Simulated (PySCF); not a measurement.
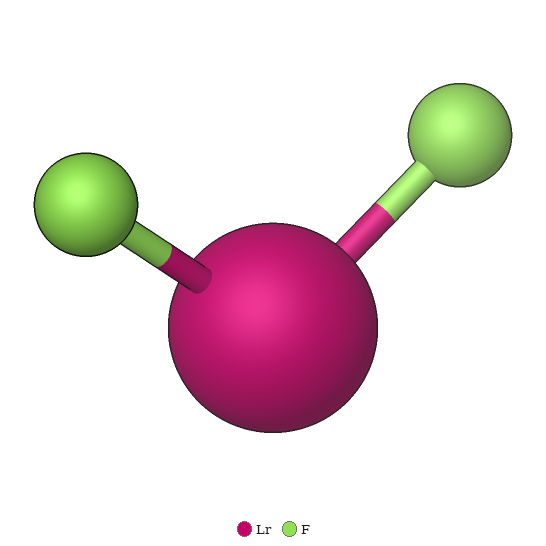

The species has charge +1 and is a spin singlet. The computed structure is the end point of a PBE0/RSC97/def2-SVP with core potentials optimisation. Method: RKS-based PBE0, Lr Stuttgart RSC 1997 with ECP60, F def2-SVP; scalar-relativistic core potentials; density fitting (PySCF 2.14.0).

What does the calculation give?

The species is LrF₂⁺.
- HOMO energy (Kohn–Sham orbital): −16.37 eV
- LUMO energy (Kohn–Sham orbital): −9.20 eV
- HOMO–LUMO gap: 7.17 eV
- mean static polarisability: 20.6 bohr³
- ideal-gas entropy at 298 K (rigid rotor, harmonic): 291.5 J/(mol K)
- harmonic zero-point energy: 8.9 kJ/mol

The search tried a few shapes and spins; others may lie lower.

Run time: the PySCF run behind this (3 atoms in its input) took 37 s (wall time) on 4 threads (processor not recorded).
